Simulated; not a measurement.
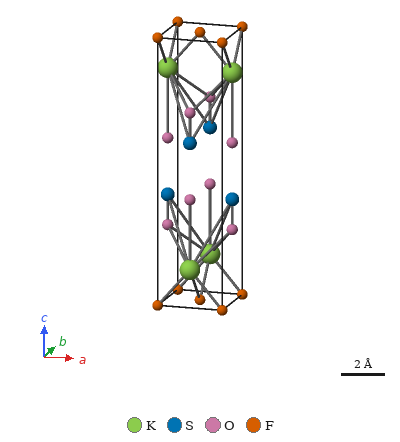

The input geometry (ball-and-stick view of the cell of the calculation, seen slightly off an axis).

## Single-point calculation, with input and output: KSO2F

- system: KSO2F (P4/nmm, 10 atoms in the cell)
- method: DFT, PBEsol, plane waves, norm-conserving potentials

The structure was made by swapping elements on the sites of another compound; it need not be a known phase.

### Input
```yaml
crystal:
  lattice:
    - [3.1860755427, 0.0, 0.0]
    - [0.0, 3.1860755427, 0.0]
    - [0.0, 0.0, 13.0187902793]
  atoms:
    - { symbol: K, position: [0.5, 0.0, 0.1418135035] }
    - { symbol: K, position: [0.0, 0.5, 0.8581864965] }
    - { symbol: S, position: [0.5, 0.0, 0.6148405194] }
    - { symbol: S, position: [0.0, 0.5, 0.3851594806] }
    - { symbol: O, position: [0.5, 0.0, 0.4034307753] }
    - { symbol: O, position: [0.0, 0.5, 0.5965692247] }
    - { symbol: O, position: [0.5, 0.0, 0.7281264927] }
    - { symbol: O, position: [0.0, 0.5, 0.2718735073] }
    - { symbol: F, position: [0.0, 0.0, 0.0] }
    - { symbol: F, position: [0.5, 0.5, 0.0] }
  symmetry: { detect: false }
kpoints:
  mp_grid: { grid: [12, 12, 4] }
hamiltonian:
  xc: pbesol
  pseudopotentials: { kind: nc, accuracy: standard }
scf:
  occupations: { method: gaussian, width: 0.1 }
output:
  forces: true
  eigenvalues: true
  stress: true
```

Run on 1 thread of Intel Xeon @ 2.90GHz (Ice Lake), 192 GiB of memory available, shared host.

Command:
```bash
dft run input.yaml --threads 1 --pin off --max-ram 2560MiB --backend cpu --events-out ev --progress --plain --runs-dir out
```

### The program's output
```
Engine: dft, x86_64-unknown-linux-gnu
Pseudopotentials: kind: nc
Pseudopotential: K, nc, valence charge 9, recommended cutoff 1006.821291 eV (normal), K.nc.paw (PseudoDojo's, or run here from an input of PseudoDojo's; its table is named by hamiltonian.pseudopotentials.accuracy)
Pseudopotential: S, nc, valence charge 6, recommended cutoff 707.496042 eV (normal), S.nc.paw (PseudoDojo's, or run here from an input of PseudoDojo's; its table is named by hamiltonian.pseudopotentials.accuracy)
Pseudopotential: O, nc, valence charge 6, recommended cutoff 1142.878222 eV (normal), O.nc.paw (PseudoDojo's, or run here from an input of PseudoDojo's; its table is named by hamiltonian.pseudopotentials.accuracy)
Pseudopotential: F, nc, valence charge 7, recommended cutoff 1142.878222 eV (normal), F.nc.paw (PseudoDojo's, or run here from an input of PseudoDojo's; its table is named by hamiltonian.pseudopotentials.accuracy)
Functional definition: PBEsol
  exchange = pbesol_x
  correlation = pbesol_c
name one with --spill-dir DIR, on a local disk that has 693.3 MiB free on top of a fifth of its size, which is kept free (a 1 TiB disk: 205.48 GiB free)
with nothing else changed it takes a maximum of at least 2.75 GiB, with nothing to spare, and 3.03 GiB leaves up to a tenth: --max-ram 3.03GiB where that set the maximum, else more of the term that did, and with no share typed, where 3.03 GiB is over 0.88 of the host's memory or its container's limit, a share of 0.88 or more that holds the maximum too (--max-ram-frac F), where one does; The budget is ten elevenths of this run's memory maximum, which was set by `override`, `--max-ram`. Only more of that lifts it, as far as the next of its terms, where there is one: `probe`, the memory found free on the host or within its container's limit (plus what this process already holds); `hard-limit-fraction`, `--max-ram-frac`'s share of the host's memory or its container's limit, at most the whole. Or run on fewer --threads (every phase holds memory for each worker), or reduce the deck (k-points, bands, cutoff, basis.xc_grid; a resume cannot: its deck is fixed); --dry-run prints the memory plan (there is none under scf.eigensolver.kind: dense, nor of a phonons: deck that is refused for the q-mesh of its integrals; under relax.cell it leaves out what runs after the relaxation; the manual's page Python interface lists what else it leaves out, under The engine at run.memory_plan())
```

### Outcome

```tsv
quantity	value
outcome	refused by the program
space group (tolerance 0.01 Å)	P4/nmm (129)
```

Settings chosen away from the usual ones: hamiltonian.pseudopotentials set to {"kind": "nc", "accuracy": "standard"}; crystal.symmetry set to {"detect": false}; basis.ecutwfc removed. The program refused the input: “memory limit exceeded: the `cold-start seed` phase needs 2.75 GiB against the run's memory maximum of 2.50 GiB; largest carriers: wavefunctions 2.22 GiB, unmodelled-tail allowance 0.28 GiB, plane-wave basis 0.20 GiB, ion tables 0.03 GiB, trial-orbital tables 0.01 GiB …”

Timing: the run behind this (10 atoms in its input) lasted 9.4 s of wall time on one thread of Intel Xeon Platinum 8375C (Ice Lake). The machine was shared, and the program was a development build.
